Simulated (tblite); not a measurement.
La$_{2}$LuAs$_{3}$: single-point calculation

- system: La$_{2}$LuAs$_{3}$ (I4/mmm, 6 atoms in the cell)
- method: GFN1-xTB tight binding on a periodic cluster of cells at the zone centre (tblite 0.8.0)

The structure was built on a prototype by a generator; it need not be a known phase. The run did not end well. The geometry comes from this level: r2SCAN.

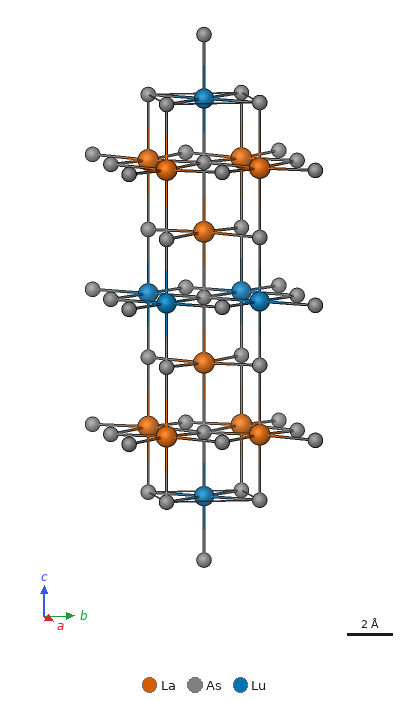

*The structure as given in the input (ball-and-stick view of the cell 2 times as large as that of the calculation, set on its symmetry axes, seen slightly off an axis; bonded neighbours outside the cell are drawn too). An atom can appear more than once, as a periodic image.*

Near neighbours in the periodic cell (some may lie outside the picture): La has 6 As at 2.98 to 3.15 Å; As has 5 La at 3.03 to 3.15 Å and 1 Lu at 2.90 Å; As has 2 La at 2.98 Å and 4 Lu at 3.03 Å; Lu has 6 As at 2.90 to 3.03 Å.

**The input**
```python
import json
from ase import Atoms
from ase.build import make_supercell
from ase.units import Bohr, GPa, Hartree
from tblite.interface import Calculator

atoms = Atoms(['La', 'As', 'La', 'As', 'Lu', 'As'],
              cell=[[-2.14328909, 2.14328909, 9.03090943], [2.14328909, -2.14328909, 9.03090943], [2.14328909, 2.14328909, -9.03090943]],
              scaled_positions=[[0.835280985, 0.835280985, 0.0], [0.660639224, 0.660639224, 0.0], [0.164719015, 0.164719015, 0.0], [0.0, 0.0, 0.0], [0.5, 0.5, 0.0], [0.339360776, 0.339360776, 0.0]],
              pbc=True)
cluster = make_supercell(atoms, [[0, 2, 2], [2, 0, 2], [1, 1, 0]])
calc = Calculator('GFN1-xTB', cluster.numbers, cluster.positions / Bohr, lattice=cluster.cell[:] / Bohr, periodic=cluster.pbc)
calc.set('temperature', 0.02 / Hartree)
calc.set('max-iter', 150)
res = calc.singlepoint()
levels = res.get('orbital-energies') * Hartree
nv = round(res.get('orbital-occupations').sum() / 2)
cells = len(cluster) // len(atoms)
out = {'energy_per_cell': res.get('energy') * Hartree / cells, 'homo': levels[nv - 1], 'lumo': levels[nv],
       'stress': (-res.get('virial') * Hartree / cluster.get_volume() / GPa).tolist(), 'charges': res.get('charges')[:len(atoms)].tolist(), 'electrons': 2 * nv / cells}
json.dump(out, open('results.json', 'w'))
for key, value in out.items():
    print(key, value)
```

Run on 1 thread of Arm Neoverse V2, 24 GiB of memory available, shared host.

Launched with:
```bash
python run.py
```

**What the program printed**
```
------------------------------------------------------------
  cycle        total energy    energy error   density error
------------------------------------------------------------
      1     -57.83742521122  -5.7400377E+01   1.2304323E+00
      2     -117.2683203457  -5.9430895E+01   3.4188975E+00
      3     -89.86062969382   2.7407691E+01   1.5725941E+00
      4     -62.84640998098   2.7014220E+01   7.9269303E-01
      5     -53.98370940142   8.8627006E+00   1.2722848E+00
      6      25.87950395292   7.9863213E+01   1.2730889E+00
      7     -66.88607252078  -9.2765576E+01   6.7776303E-01
      8     -9.240525891639   5.7645547E+01   1.7714232E+00
      9     -30.73297504761  -2.1492449E+01   1.5831853E+00
     10     -68.43225019982  -3.7699275E+01   6.6514653E-01
     11     -69.83115974496  -1.3989095E+00   6.1565301E-01
     12     -52.94070889300   1.6890451E+01   7.0954310E-01
     13     -70.41785643884  -1.7477148E+01   5.0948587E-01
     14     -70.98323223534  -5.6537580E-01   4.9173775E-01
     15     -71.80966382202  -8.2643159E-01   5.2445544E-01
     16     -135.8090809942  -6.3999417E+01   1.5793644E+00
     17     -136.5922816297  -7.8320064E-01   1.5816758E+00
     18     -120.8460949400   1.5746187E+01   1.6078643E+00
     19     -116.4675689769   4.3785260E+00   1.6344457E+00
     20     -116.2368643168   2.3070466E-01   1.6334305E+00
     21     -116.4991565042  -2.6229219E-01   1.6336456E+00
     22     -117.2624118108  -7.6325531E-01   1.6323357E+00
     23     -117.3412361752  -7.8824364E-02   1.6280422E+00
     24     -118.1746036858  -8.3336751E-01   1.6217520E+00
     25     -122.6402764030  -4.4656727E+00   1.6208379E+00
     26     -122.6058053344   3.4471069E-02   1.6066212E+00
     27     -113.5413062785   9.0644991E+00   1.5543748E+00
     28     -116.2773324563  -2.7360262E+00   1.5104858E+00
     29     -108.8908387141   7.3864937E+00   1.4668105E+00
     30     -121.6125455319  -1.2721707E+01   1.3450193E+00
     31     -126.6589364778  -5.0463909E+00   1.3874916E+00
     32     -129.3661879723  -2.7072515E+00   1.4016284E+00
     33     -125.2970267517   4.0691612E+00   1.3936671E+00
     34     -146.4282512733  -2.1131225E+01   1.5172676E+00
     35     -161.9414199904  -1.5513169E+01   1.6063125E+00
     36     -158.3726790893   3.5687409E+00   1.5790642E+00
     37     -148.3839360507   9.9887430E+00   1.5336828E+00
     38     -143.3419629911   5.0419731E+00   1.5590682E+00
     39     -148.7379125410  -5.3959495E+00   1.5905524E+00
     40     -155.5081543597  -6.7702418E+00   1.6253676E+00
     41     -120.8918505878   3.4616304E+01   1.3577981E+00
     42     -74.45182540105   4.6440025E+01   4.8763851E-01
     43     -92.65388981594  -1.8202064E+01   1.2444882E+00
     44     -95.29058706260  -2.6366972E+00   1.3018852E+00
     45     -107.8808609622  -1.2590274E+01   1.3814376E+00
     46     -100.2173178310   7.6635431E+00   1.3329744E+00
     47     -76.76087267570   2.3456445E+01   1.0917172E+00
     48     -70.98347574003   5.7773969E+00   7.2406453E-01
     49     -74.95905529051  -3.9755796E+00   7.6473682E-01
     50     -91.88221083745  -1.6923156E+01   9.2526130E-01
     51     -99.44852990878  -7.5663191E+00   1.0499930E+00
     52     -95.79300481709   3.6555251E+00   1.0098225E+00
     53     -89.48471604132   6.3082888E+00   8.9945077E-01
     54     -82.22802670633   7.2566893E+00   8.0920854E-01
     55     -83.80518090691  -1.5771542E+00   7.5103373E-01
     56     -84.44231364597  -6.3713274E-01   7.4067676E-01
     57     -80.70768485525   3.7346288E+00   6.4706999E-01
     58     -77.29798666137   3.4096982E+00   5.8948925E-01
     59     -75.46389079424   1.8340959E+00   4.4655523E-01
     60     -78.12893609423  -2.6650453E+00   4.7910834E-01
     61     -78.39625170071  -2.6731561E-01   5.9052437E-01
     62     -77.89821974406   4.9803196E-01   6.0140551E-01
     63     -77.67656332155   2.2165642E-01   5.9102034E-01
     64     -77.39550907107   2.8105425E-01   5.6386387E-01
     65     -77.46854217205  -7.3033101E-02   6.1186437E-01
     66     -77.05031791515   4.1822426E-01   6.2188848E-01
     67     -77.13434634572  -8.4028431E-02   6.2397184E-01
     68     -77.03094322849   1.0340312E-01   6.0715812E-01
     69     -76.91481390661   1.1612932E-01   6.1085836E-01
     70     -76.61538927822   2.9942463E-01   5.7836801E-01
     71     -72.21699266614   4.3983966E+00   4.9220399E-01
     72     -72.36754964655  -1.5055698E-01   5.0894342E-01
     73     -73.62336074490  -1.2558111E+00   4.6655182E-01
     74     -76.10415514022  -2.4807944E+00   3.7967009E-01
     75     -78.56181749373  -2.4576624E+00   4.5213533E-01
     76     -76.81077724388   1.7510402E+00   3.7331138E-01
     77     -75.49281407759   1.3179632E+00   3.8506387E-01
     78     -73.97231379965   1.5205003E+00   3.9034998E-01
     79     -74.53968000840  -5.6736621E-01   3.6706507E-01
     80     -75.28409765142  -7.4441764E-01   3.6503839E-01
     81     -75.36359695506  -7.9499304E-02   3.5779441E-01
     82     -75.90277596701  -5.3917901E-01   3.4230820E-01
     83     -75.72910868326   1.7366728E-01   3.4709433E-01
     84     -75.73011496554  -1.0062823E-03   3.4174921E-01
     85     -75.64555168359   8.4563282E-02   3.4049504E-01
     86     -75.58025894359   6.5292740E-02   3.4185569E-01
     87     -75.60931852339  -2.9059580E-02   3.3945355E-01
     88     -75.53862597224   7.0692551E-02   3.3992066E-01
     89     -75.36344563121   1.7518034E-01   3.4078751E-01
     90     -75.12766803272   2.3577760E-01   3.4043767E-01
     91     -74.75291155130   3.7475648E-01   3.5646680E-01
     92     -75.18865435430  -4.3574280E-01   3.4534522E-01
     93     -75.27933510334  -9.0680749E-02   3.4635933E-01
     94     -75.14356418530   1.3577092E-01   3.4615007E-01
     95     -74.90916814149   2.3439604E-01   3.5934210E-01
     96     -75.27138396934  -3.6221583E-01   3.4561614E-01
     97     -74.73276066145   5.3862331E-01   3.5972847E-01
     98     -74.81607927498  -8.3318614E-02   3.5953527E-01
     99     -74.82089778175  -4.8185068E-03   3.5924893E-01
    100     -74.81559696027   5.3008215E-03   3.6046602E-01
    101     -74.83909580329  -2.3498843E-02   3.5927118E-01
    102     -75.01565061388  -1.7655481E-01   3.4924755E-01
    103     -74.74293270851   2.7271791E-01   3.4824543E-01
    104     -75.49301859012  -7.5008588E-01   3.1773403E-01
    105     -76.00033922403  -5.0732063E-01   2.9561235E-01
    106     -76.05296711619  -5.2627892E-02   2.9591729E-01
    107     -75.81857813457   2.3438898E-01   2.9948527E-01
    108     -75.82608167173  -7.5035372E-03   2.9926441E-01
    109     -75.82474981395   1.3318578E-03   2.9935651E-01
    110     -75.81664581205   8.1040019E-03   3.0020229E-01
    111     -76.03008235467  -2.1343654E-01   2.9899537E-01
    112     -77.01383201273  -9.8374966E-01   2.7080152E-01
    113     -77.32176203379  -3.0793002E-01   2.6368446E-01
    114     -77.40627272115  -8.4510687E-02   2.5547804E-01
    115     -76.86371255238   5.4256017E-01   2.7011075E-01
    116     -77.43892858341  -5.7521603E-01   2.1956622E-01
    117     -76.99476003219   4.4416855E-01   2.5986179E-01
    118     -77.63437283307  -6.3961280E-01   2.0361455E-01
    119     -77.73515120749  -1.0077837E-01   1.9424515E-01
    120     -77.65062446719   8.4526740E-02   1.9280515E-01
    121     -77.63483699104   1.5787476E-02   1.9020273E-01
    122     -77.74583457124  -1.1099758E-01   1.7453970E-01
    123     -77.59307801913   1.5275655E-01   2.4102073E-01
    124     -77.61079612314  -1.7718104E-02   3.3573763E-01
    125     -76.91781098529   6.9298514E-01   2.0012988E-01
    126     -77.85168216759  -9.3387118E-01   1.9926321E-01
    127     -77.81004997548   4.1632192E-02   1.1898594E-01
    128     -77.85044578551  -4.0395810E-02   2.1700903E-01
    129     -77.28577115809   5.6467463E-01   1.5852968E-01
    130     -77.89095143063  -6.0518027E-01   1.2034125E-01
    131     -77.93112044613  -4.0169015E-02   8.2658151E-02
    132     -78.07235837120  -1.4123793E-01   6.2662958E-02
    133     -78.04758577635   2.4772595E-02   6.8899967E-02
    134     -78.10229555465  -5.4709778E-02   4.3011371E-02
    135     -78.15640591220  -5.4110358E-02   2.6012681E-02
    136     -78.16246659430  -6.0606821E-03   2.3379019E-02
    137     -78.16057410523   1.8924891E-03   2.1607064E-02
    138     -78.16729691343  -6.7228082E-03   1.4354790E-02
    139     -78.16987668097  -2.5797675E-03   1.0227985E-02
    140     -78.17105638727  -1.1797063E-03   6.5535817E-03
    141     -78.17094105167   1.1533559E-04   5.9211474E-03
    142     -78.17069441981   2.4663186E-04   7.2807145E-03
    143     -78.17094815914  -2.5373934E-04   6.2833561E-03
    144     -78.17123277174  -2.8461259E-04   5.1414866E-03
    145     -78.17134422905  -1.1145732E-04   4.6543049E-03
    146     -78.17140810761  -6.3878559E-05   3.8254355E-03
    147     -78.17140526652   2.8410917E-06   3.5053466E-03
    148     -78.17140818149  -2.9149707E-06   2.9886486E-03
    149     -78.17141831468  -1.0133192E-05   2.1999732E-03
    150     -78.17139544130   2.2873386E-05   2.1306578E-03
------------------------------------------------------------

 total:                                   7.559 sec
tblite.exceptions.TBLiteRuntimeError: SCF not converged in 150 cycles
```

**What the run reported**

| quantity | value |
| --- | --- |
| outcome | not converged |
| space group (tolerance 0.01 Å) | I4/mmm (139) |
| wall time | 8.1 s |
| peak memory | 0.12 GiB |

**Diagnosis**

The run did not converge. Its last values are not results.
